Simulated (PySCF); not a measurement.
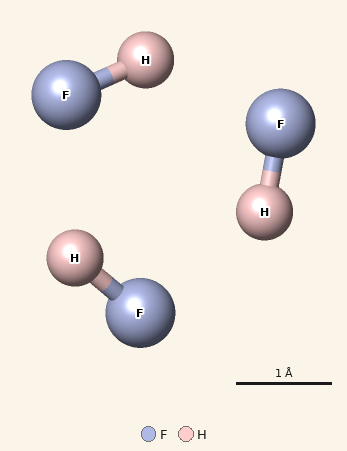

**Figure 1.** The structure as given in the input (ball-and-stick view, seen at an oblique angle).

# Geometry relaxation of H₃F₃

- system: H₃F₃
- method: PBE0-D3(BJ)/def2-SVPD geometry optimisation, gas phase (PySCF 2.14.0)

Input file
```
{"job": {"xc": "PBE0", "basis": "def2-SVPD", "d3": "d3bj", "grid": 2, "kind": "geom", "shake": 0.01}, "charge": 0, "multiplicity": 1, "parts": [{"atoms": "0-1", "charge": 0, "multiplicity": 1}, {"atoms": "2-3", "charge": 0, "multiplicity": 1}, {"atoms": "4-5", "charge": 0, "multiplicity": 1}]}
F     -0.068487    -0.250546     0.476079
H     -0.860255     0.327549     0.442330
F     -0.874416    -1.124657     2.702939
H     -0.197526    -1.104983     1.995329
F     -2.241539     0.612684     1.495328
H     -2.101175     0.051128     2.244516
```

The first line tells a small driver script what to run in PySCF; the rest is the geometry in Å.

Machine: 1 CPU thread, shared host.

Command:
```bash
OMP_NUM_THREADS=1 python <driver script> task.json out
```

What the program printed
```
step   0  E = -300.85776162  max force = 0.031434
step   1  E = -300.86418685  max force = 0.008965
step   2  E = -300.86353117  max force = 0.006173
step   3  E = -300.86462759  max force = 0.001508
step   4  E = -300.86472017  max force = 0.000795
step   5  E = -300.86472494  max force = 0.000303
optimisation converged
```

Trajectory as extended XYZ (Å, eV, eV/Å), 6 frames, from step=0 to step=5
```
6
Properties=species:S:1:pos:R:3:forces:R:3 step=0 energy=-8186.75669
F    -0.0685   -0.2505    0.4761   -1.2108   1.1437  -0.4149
H    -0.8603    0.3276    0.4423    1.4475  -1.3370   0.4800
F    -0.8744   -1.1247    2.7029    1.3772  -0.2732  -0.8987
H    -0.1975   -1.1050    1.9953   -1.6164   0.2769   1.1438
F    -2.2415    0.6127    1.4953   -0.2925   0.0388   0.3038
H    -2.1012    0.0511    2.2445    0.2949   0.1508  -0.6140
6
Properties=species:S:1:pos:R:3:forces:R:3 step=1 energy=-8186.93153
F    -0.0710   -0.2094    0.4172    0.3500  -0.2807   0.0627
H    -0.8610    0.2653    0.5398   -0.4610   0.3284  -0.0176
F    -0.8102   -1.1672    2.7282   -0.3023   0.0435   0.2715
H    -0.3013   -1.0291    1.9608    0.3259   0.0024  -0.3679
F    -2.2890    0.6303    1.5256    0.1432  -0.0942   0.0038
H    -2.0109    0.0213    2.1850   -0.0558   0.0006   0.0475
6
Properties=species:S:1:pos:R:3:forces:R:3 step=2 energy=-8186.91369
F    -0.0979   -0.2223    0.4697    0.2577  -0.0050  -0.2801
H    -0.8797    0.2979    0.5059   -0.0522  -0.0970   0.2155
F    -0.8386   -1.1229    2.6946    0.0425  -0.2311   0.3115
H    -0.2632   -1.0545    1.9547   -0.1460   0.1662  -0.0962
F    -2.2318    0.6011    1.5142   -0.3174   0.2559  -0.0595
H    -2.0321    0.0119    2.2174    0.2155  -0.0889  -0.0911
6
Properties=species:S:1:pos:R:3:forces:R:3 step=3 energy=-8186.94352
F    -0.0834   -0.2172    0.4453    0.0027   0.0234  -0.0453
H    -0.8767    0.2839    0.5249    0.0198  -0.0545   0.0687
F    -0.8286   -1.1426    2.7142    0.0295  -0.0389   0.0247
H    -0.2827   -1.0402    1.9539   -0.0701   0.0517  -0.0005
F    -2.2583    0.6156    1.5202   -0.0595   0.0599  -0.0324
H    -2.0138    0.0117    2.1980    0.0775  -0.0415  -0.0153
6
Properties=species:S:1:pos:R:3:forces:R:3 step=4 energy=-8186.94604
F    -0.0854   -0.2167    0.4444    0.0317  -0.0221   0.0014
H    -0.8809    0.2760    0.5439   -0.0409   0.0230   0.0061
F    -0.8277   -1.1445    2.7147   -0.0238   0.0028   0.0243
H    -0.2960   -1.0257    1.9473    0.0231   0.0038  -0.0343
F    -2.2580    0.6152    1.5190   -0.0049   0.0237  -0.0283
H    -1.9953    0.0069    2.1872    0.0148  -0.0312   0.0307
6
Properties=species:S:1:pos:R:3:forces:R:3 step=5 energy=-8186.94617
F    -0.0862   -0.2165    0.4455   -0.0033  -0.0022   0.0043
H    -0.8833    0.2754    0.5463   -0.0052   0.0045   0.0001
F    -0.8286   -1.1425    2.7136   -0.0028   0.0026  -0.0028
H    -0.2964   -1.0248    1.9451    0.0043   0.0009  -0.0048
F    -2.2567    0.6149    1.5196    0.0016   0.0063  -0.0125
H    -1.9922    0.0046    2.1864    0.0053  -0.0120   0.0156
```

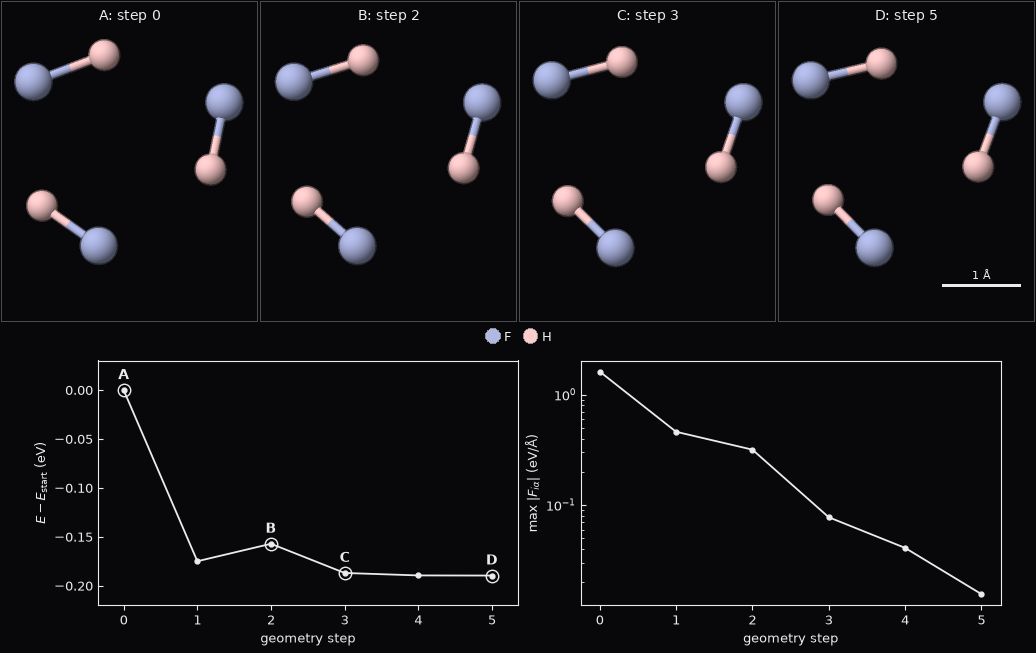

**Figure 2.** Frames of the relaxation (ball-and-stick view, seen at a tilt) above the curves, on which the letters mark them (steps are counted from 0).

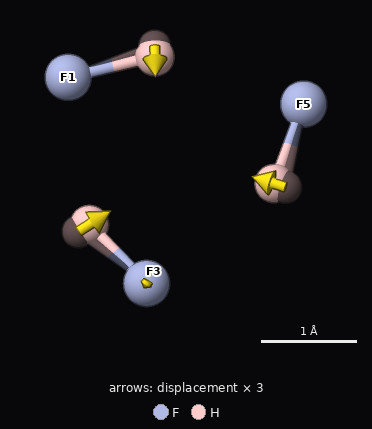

**Figure 3.** Start (faint) and end (solid) with the displacements as yellow arrows, magnified 3 times (ball-and-stick view, seen at a tilt). The two geometries are laid on each other by the best rigid fit. The atom that moves furthest after the best rigid fit is H4 (0.14 Å). By element the largest moves are H 0.14 Å, F 0.03 Å. Distances before and after: F1–H2 0.981 → 0.942 Å, F5–H6 0.947 → 0.942 Å. After 5 geometry steps the energy has fallen by 0.189 eV. The largest force component goes from 1.6 to 0.016 eV/Å. (Atoms are counted from 1 in the order of the input.)

Key numbers

- outcome: converged
- total energy: −300.864725 hartree
- dipole moment: 0.00 D
- point group: C3h
- wall time: 13 s
- peak memory: 0.41 GiB

Hardware: one thread of Arm Neoverse V1. The machine was shared with other jobs.
